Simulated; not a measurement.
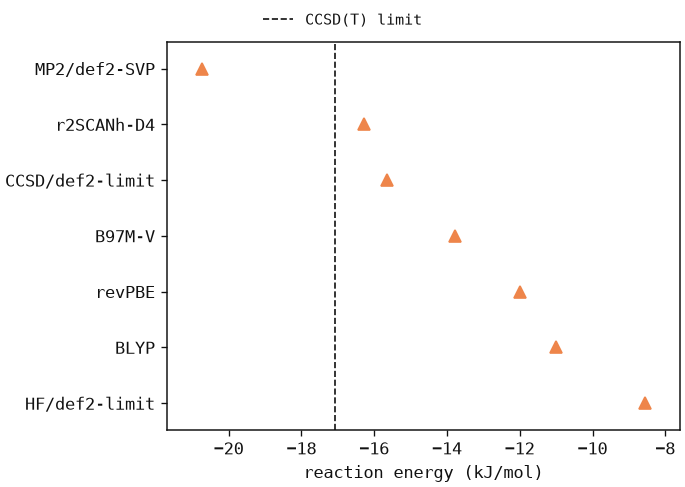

Electronic reaction energy of BSiNH₆O₂ (OBN[SiH2]O) + CH₆FNSi (CN[SiH2]F) → CH₈FNOSi₂ (CN([SiH2]O)[SiH2]F) + BNH₄O (NBO) (SMILES in brackets) at several levels (functionals in def2-TZVPP unless a basis is named), isolated molecules at PBE0-D4 triple-zeta geometries, minima by their frequencies, no zero-point or thermal terms. The line is frozen-core CCSD(T) at the basis limit (MP2 extrapolated from triple and quadruple zeta, plus CCSD(T) less MP2 in a smaller set). No dispersion term is added to revPBE and BLYP. The distance of MP2/def2-SVP to the limit includes basis error.

**What range do the values span, the line included?**

From −20.7 kJ/mol (MP2/def2-SVP) to −8.6 kJ/mol (HF/def2-limit).

**Which level comes closest to the line (CCSD(T) limit), and which misses most?**

Closest r2SCANh-D4 (−16.3 kJ/mol), against −17.1 kJ/mol; farthest HF/def2-limit (−8.6 kJ/mol).

Caveats: one conformer of each flexible molecule.
